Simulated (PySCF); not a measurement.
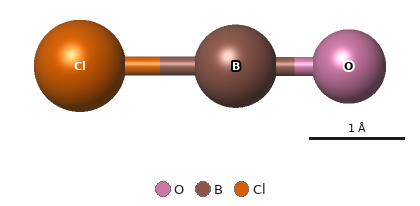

*The input geometry (ball-and-stick view, seen on its broad side).*

Bond lengths as drawn: B–Cl 1.64 Å and B–O 1.19 Å.

# Geometry relaxation, with input and output: BClO

System: BClO (boron chloride oxide).
Method: HF/3-21G, RHF (PySCF 2.14.0).

The geometry comes from this level: GFN2-xTB symmetrised.

## The input (job.py)
```python
import numpy
from pyscf import gto, scf, symm
from pyscf.hessian import thermo
from pyscf.geomopt.geometric_solver import kernel as optimise

mol = gto.M(
    atom=[
    ('O', (0.000000, 0.000000, -1.341676)),
    ('B', (0.000000, 0.000000, -0.148495)),
    ('Cl', (0.000000, 0.000000, 1.490170)),
],
    spin=0,
    verbose=3,
    basis='3-21g',
    max_memory=1860,
)

calc0 = scf.RHF(mol)
calc0.conv_tol = 1e-10
converged, mol_eq = optimise(calc0, maxsteps=80)
print('converged:', converged)
print(mol_eq.tostring())

calc0.reset(mol_eq)
mol = mol_eq
calc0.kernel()
etot = calc0.e_tot
print(f'total energy: {etot:.8f} hartree')
hess = calc0.Hessian().kernel()
modes = thermo.harmonic_analysis(mol, hess)
print('frequencies (1/cm)', numpy.round(modes['freq_wavenumber'], 1))
symm.geom.TOLERANCE = 1e-3  # for the symmetry number
th = thermo.thermo(calc0, modes['freq_au'], 298.15, 101325)
thermo.dump_thermo(mol, th)
```

Run on 1 thread of AMD EPYC (Zen 4), 16 GiB of memory available, shared host.

Command:
```bash
OMP_NUM_THREADS=1 python job.py
```

## Output
```
#|     Arguments passed to driver run_optimizer():      |#
customengine              <pyscf.geomopt.geometric_solver.PySCFEngine object>
maxiter                   80
----------------------------------------------------------
Custom engine selected.
Bonds will be generated from interatomic distances less than 1.20 times sum of covalent radii
9 internal coordinates being used (instead of 9 Cartesians)
Internal coordinate system (atoms numbered from 1):
Distance 1-2
Distance 2-3
LinearAngleX 1-2-3
LinearAngleY 1-2-3
Translation-X 1-3
Translation-Y 1-3
Translation-Z 1-3
Rotation-A 1-3
Rotation-B 1-3
Rotation-C 1-3
<class 'geometric.internal.Distance'> : 2
<class 'geometric.internal.LinearAngle'> : 2
<class 'geometric.internal.TranslationX'> : 1
<class 'geometric.internal.TranslationY'> : 1
<class 'geometric.internal.TranslationZ'> : 1
<class 'geometric.internal.RotationA'> : 1
<class 'geometric.internal.RotationB'> : 1
<class 'geometric.internal.RotationC'> : 1
> ===== Optimization Info: ====
> Job type: Energy minimization
> Maximum number of optimization cycles: 80
> Initial / maximum trust radius (Angstrom): 0.100 / 0.300
> Convergence Criteria:
> Will converge when all 5 criteria are reached:
>  |Delta-E| < 1.00e-06
>  RMS-Grad  < 3.00e-04
>  Max-Grad  < 4.50e-04
>  RMS-Disp  < 1.20e-03
>  Max-Disp  < 1.80e-03
> === End Optimization Info ===

Geometry optimization cycle 1
Cartesian coordinates (Angstrom)
 Atom        New coordinates             dX        dY        dZ
   O   0.000000   0.000000  -1.341676    0.000000  0.000000  0.000000
   B   0.000000   0.000000  -0.148495    0.000000  0.000000  0.000000
  Cl   0.000000   0.000000   1.490170    0.000000  0.000000  0.000000

WARN: Mole.unit (angstrom) is changed to Bohr

converged SCF energy = -556.35654975528
--------------- RHF_Scanner gradients ---------------
         x                y                z
0 O     0.0000000000    -0.0000000000     0.0342032675
1 B     0.0000000000     0.0000000000     0.0131351892
2 Cl    -0.0000000000     0.0000000000    -0.0473384567
----------------------------------------------
cycle 1: E = -556.356549755  dE = -556.357  norm(grad) = 0.0598609
Step    0 : Gradient = 3.456e-02/4.734e-02 (rms/max) Energy = -556.3565497553
Hessian Eigenvalues: 5.00000e-02 5.00000e-02 5.00000e-02 ... 2.50000e-01 4.44135e-01 1.08325e+00

Geometry optimization cycle 2
Cartesian coordinates (Angstrom)
 Atom        New coordinates             dX        dY        dZ
   O  -0.000000   0.000000  -1.371616   -0.000000  0.000000 -0.029940
   B  -0.000000   0.000000  -0.161726   -0.000000  0.000000 -0.013231
  Cl   0.000000  -0.000000   1.533341    0.000000 -0.000000  0.043171
converged SCF energy = -556.359947239871
--------------- RHF_Scanner gradients ---------------
         x                y                z
0 O     0.0000000000    -0.0000000000    -0.0005438657
1 B     0.0000000000     0.0000000000     0.0090245301
2 Cl    -0.0000000000    -0.0000000000    -0.0084806645
----------------------------------------------
cycle 2: E = -556.35994724  dE = -0.00339748  norm(grad) = 0.012396
Step    1 : Displace = 3.128e-02/4.317e-02 (rms/max) Trust = 1.000e-01 (=) Grad = 7.157e-03/9.025e-03 (rms/max) E (change) = -556.3599472399 (-3.397e-03) Quality = 1.109
Hessian Eigenvalues: 5.00000e-02 5.00000e-02 5.00000e-02 ... 2.50000e-01 3.66464e-01 1.12280e+00

Geometry optimization cycle 3
Cartesian coordinates (Angstrom)
 Atom        New coordinates             dX        dY        dZ
   O  -0.000000   0.000000  -1.375573   -0.000000 -0.000000 -0.003957
   B  -0.000000  -0.000000  -0.165868   -0.000000 -0.000000 -0.004142
  Cl   0.000000  -0.000000   1.541440    0.000000  0.000000  0.008099
converged SCF energy = -556.360062317574
--------------- RHF_Scanner gradients ---------------
         x                y                z
0 O    -0.0000000000     0.0000000000    -0.0004346499
1 B     0.0000000000    -0.0000000000     0.0019645256
2 Cl     0.0000000000     0.0000000000    -0.0015298757
----------------------------------------------
cycle 3: E = -556.360062318  dE = -0.000115078  norm(grad) = 0.00252761
Step    2 : Displace = 5.727e-03/8.099e-03 (rms/max) Trust = 1.414e-01 (+) Grad = 1.459e-03/1.965e-03 (rms/max) E (change) = -556.3600623176 (-1.151e-04) Quality = 1.172
Hessian Eigenvalues: 5.00000e-02 5.00000e-02 5.00000e-02 ... 2.50000e-01 3.00487e-01 1.12149e+00

Geometry optimization cycle 4
Cartesian coordinates (Angstrom)
 Atom        New coordinates             dX        dY        dZ
   O  -0.000000   0.000000  -1.376318    0.000000 -0.000000 -0.000744
   B  -0.000000   0.000000  -0.166847    0.000000  0.000000 -0.000979
  Cl   0.000000  -0.000000   1.543164   -0.000000  0.000000  0.001723
converged SCF energy = -556.360066471631
--------------- RHF_Scanner gradients ---------------
         x                y                z
0 O     0.0000000000     0.0000000000    -0.0000372946
1 B    -0.0000000000     0.0000000000     0.0000969407
2 Cl     0.0000000000    -0.0000000000    -0.0000596461
----------------------------------------------
cycle 4: E = -556.360066472  dE = -4.15406e-06  norm(grad) = 0.000119775
Step    3 : Displace = 1.222e-03/1.723e-03 (rms/max) Trust = 2.000e-01 (+) Grad = 6.915e-05/9.694e-05 (rms/max) E (change) = -556.3600664716 (-4.154e-06) Quality = 1.038
Hessian Eigenvalues: 5.00000e-02 5.00000e-02 5.00000e-02 ... 2.50000e-01 2.89152e-01 1.11870e+00

Geometry optimization cycle 5
Cartesian coordinates (Angstrom)
 Atom        New coordinates             dX        dY        dZ
   O  -0.000000  -0.000000  -1.376341    0.000000 -0.000000 -0.000024
   B  -0.000000   0.000000  -0.166890    0.000000 -0.000000 -0.000043
  Cl   0.000000   0.000000   1.543231   -0.000000  0.000000  0.000067
converged SCF energy = -556.360066478621
--------------- RHF_Scanner gradients ---------------
         x                y                z
0 O    -0.0000000000     0.0000000000    -0.0000020090
1 B     0.0000000000    -0.0000000000     0.0000022405
2 Cl     0.0000000000     0.0000000000    -0.0000002315
----------------------------------------------
cycle 5: E = -556.360066479  dE = -6.98969e-09  norm(grad) = 3.01825e-06
```

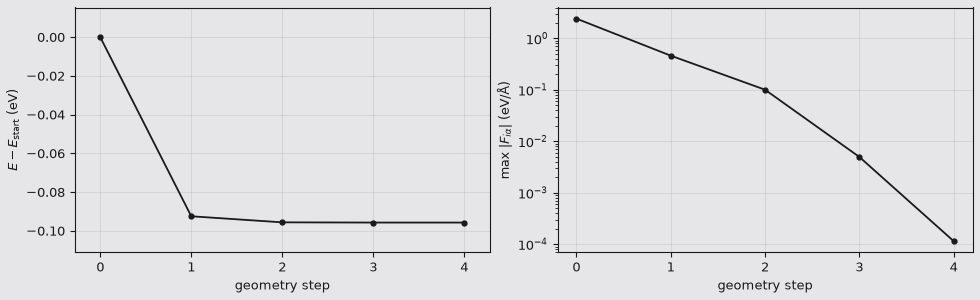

*Progress of the relaxation, step by step (steps are counted from 0).*

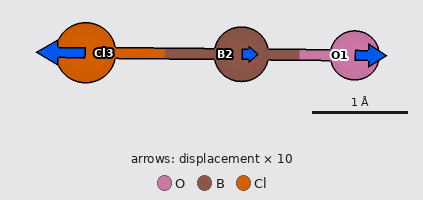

*The starting structure with the displacements as blue arrows, magnified 10 times (ball-and-stick view, seen at a tilt). The two geometries are laid on each other by the best rigid fit.*

The atom that moves furthest after the best rigid fit is Cl3 (0.053 Å). Largest moves by element: Cl 0.053 Å, O 0.035 Å, B 0.018 Å. Distances before and after: B2–Cl3 1.639 → 1.710 Å, O1–B2 1.193 → 1.209 Å. Over 4 geometry steps the energy falls by 0.096 eV. The largest force component goes from 2.4 to 0.00012 eV/Å. (Atoms are counted from 1 in the order of the input.)

```
Step    4 : Displace = 4.805e-05/6.701e-05 (rms/max) Trust = 2.828e-01 (+) Grad = 1.743e-06/2.241e-06 (rms/max) E (change) = -556.3600664786 (-6.990e-09) Quality = 1.012
Hessian Eigenvalues: 5.00000e-02 5.00000e-02 5.00000e-02 ... 2.50000e-01 2.89152e-01 1.11870e+00
Converged! =D

converged: True
O          -0.00000000       -0.00000000       -1.37634138
B          -0.00000000        0.00000000       -0.16689031
Cl          0.00000000        0.00000000        1.54323069
converged SCF energy = -556.360066478622
total energy: -556.36006648 hartree
frequencies (1/cm) [ 438.2  438.2  671.8 2140.3]
temperature 298.1500 [K]
pressure 101325.00 [Pa]
Rotational constants [GHz] inf 5.06823 5.06823
Symmetry number 1
Zero-point energy (ZPE) 0.00840 [Eh]   22062.388 [J/mol]
                           tot       elec      trans        rot        vib
Entropy [J/mol/K]       236.106      0.000    160.270     67.441      8.395
Cv [J/mol/K]             36.120      0.000     12.472      8.314     15.333
Cp [J/mol/K]             44.434      0.000     20.786      8.314     15.333
Internal energy [J/mol]                      3718.434   2478.956  23828.877
Internal energy [Eh]   -556.34863  -556.36007
Enthalpy [J/mol]                             6197.391   2478.956  23828.877
Enthalpy [Eh]          -556.34769
Gibbs free energy [J/mol]                  -41587.155 -17628.640  21325.936
Gibbs free energy [Eh] -556.37450
```

## Trajectory as extended XYZ (Å, eV, eV/Å), 5 frames, from step=0 to step=4
```
3
Properties=species:S:1:pos:R:3:forces:R:3 step=0 energy=-15139.23297
O     0.0000    0.0000   -1.3417    0.0000   0.0000  -1.7588
B     0.0000    0.0000   -0.1485    0.0000   0.0000  -0.6754
Cl    0.0000    0.0000    1.4902    0.0000   0.0000   2.4342
3
Properties=species:S:1:pos:R:3:forces:R:3 step=1 energy=-15139.32542
O     0.0000    0.0000   -1.3716    0.0000   0.0000   0.0280
B     0.0000    0.0000   -0.1617    0.0000   0.0000  -0.4641
Cl    0.0000    0.0000    1.5333    0.0000   0.0000   0.4361
3
Properties=species:S:1:pos:R:3:forces:R:3 step=2 energy=-15139.32855
O     0.0000    0.0000   -1.3756    0.0000   0.0000   0.0224
B     0.0000    0.0000   -0.1659    0.0000   0.0000  -0.1010
Cl    0.0000    0.0000    1.5414    0.0000   0.0000   0.0787
3
Properties=species:S:1:pos:R:3:forces:R:3 step=3 energy=-15139.32866
O     0.0000    0.0000   -1.3763    0.0000   0.0000   0.0019
B     0.0000    0.0000   -0.1668    0.0000   0.0000  -0.0050
Cl    0.0000    0.0000    1.5432    0.0000   0.0000   0.0031
3
Properties=species:S:1:pos:R:3:forces:R:3 step=4 energy=-15139.32866
O     0.0000    0.0000   -1.3763    0.0000   0.0000   0.0001
B     0.0000    0.0000   -0.1669    0.0000   0.0000  -0.0001
Cl    0.0000    0.0000    1.5432    0.0000   0.0000   0.0000
```

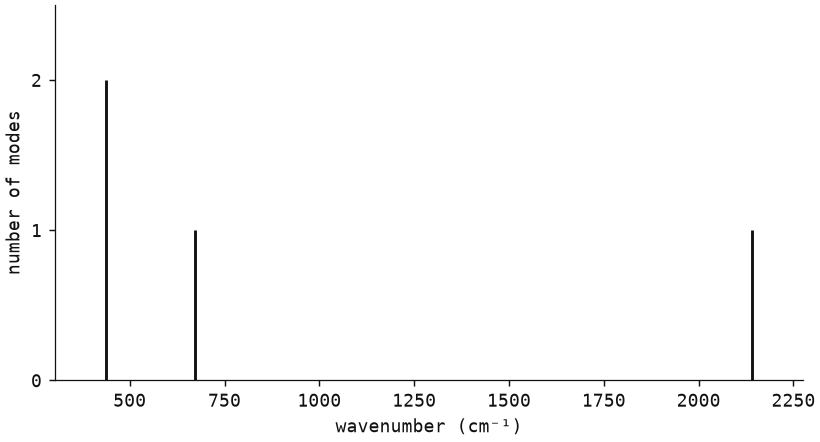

*Harmonic vibrational wavenumbers from the force constants; neighbouring modes closer than 8 cm⁻¹ are counted in one stick.*

4 modes from 438 to 2140 cm⁻¹, none imaginary.

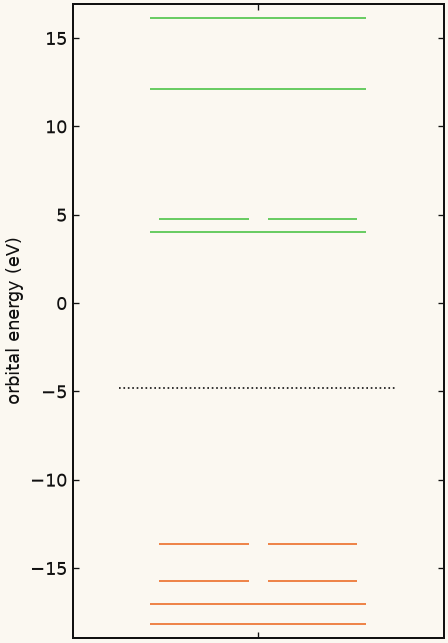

*Orbital energies near the frontier; the dotted line parts filled from empty levels, and levels within 0.02 eV of each other stand side by side.*

Highest filled −13.64 eV, lowest empty 4.03 eV, 17.67 eV apart.

## Summary

- outcome: converged
- total energy: −556.360066 hartree
- basis functions: 31
- HOMO: −13.64 eV
- LUMO: 4.03 eV
- zero-point energy: 0.008403 hartree
- dipole moment: 1.74 D
- wavenumbers, lowest and highest: 438 and 2140 cm⁻¹
- wall time: 2.1 s
- peak memory: 0.14 GiB
